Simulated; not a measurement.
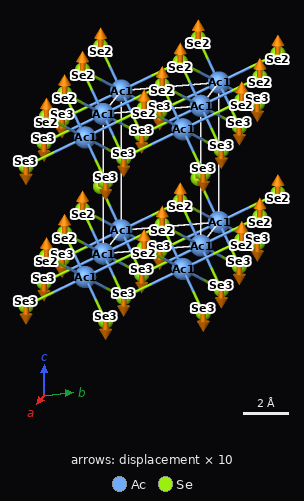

A relaxation of a crystal of AcSe₂ (built on the CdI2 type) (coarse preliminary run). The starting structure is drawn; orange arrows show the displacements (the part carried along by the change of the cell is left out), magnified 10 times.

A ball-and-stick model of the cell of the calculation, repeated 2 × 1 × 1 with one cell outlined, seen from a free direction.

Case: volume 41.108 Å^3/atom.

Level of theory: DFT PBE, scalar-relativistic, plane waves, PAW.

Input
```yaml
crystal:
  lattice:
    - [4.6900975368, 0.0, 0.0]
    - [-2.3450487684, 4.0617436131, 0.0]
    - [0.0, 0.0, 6.4737557266]
  atoms:
    - { symbol: Ac, position: [0.0, 0.0, 0.0] }
    - { symbol: Se, position: [0.3333333333, 0.6666666667, 0.2216659292] }
    - { symbol: Se, position: [0.6666666667, 0.3333333333, 0.7783340708] }
basis:
  ecutwfc: 600
  ecutrho_ratio: 5
kpoints:
  mp_grid: { grid: [6, 6, 4] }
hamiltonian:
  xc: pbe
scf:
  occupations: { method: gaussian, width: 0.05 }
output:
  forces: true
  stress: true
  eigenvalues: true
relax:
  f_tol: 0.04
  max_steps: 40
  cell: { stress_tol: 0.4, fix: [volume] }
```

> Describe the change and its energy.

The largest moves relative to the cell, 0.090 Å, are those of Se2 and Se3. Se3 goes along −c. Ac stays in place. The drawn cell changes at constant volume: a = b 4.690 → 4.752 Å (+1.3 %), c 6.474 → 6.307 Å (−2.6 %). Near-neighbour distances that change, for instance: Ac1–Se2 3.065 → 3.121 Å. The space group stays P-3m1 (No. 164). The energy falls by 13.7 meV per atom in 2 accepted moves (3 points after the start). The largest force component goes from 0.31 to 0.024 eV/Å. The pressure goes from 1.13 to −0.79 GPa. At 1 point the geometry stayed and the basis and grid were re-selected for the new cell (energy shift of less than 0.05 meV per atom at most each time). The run took about 110 core-seconds on a shared host.
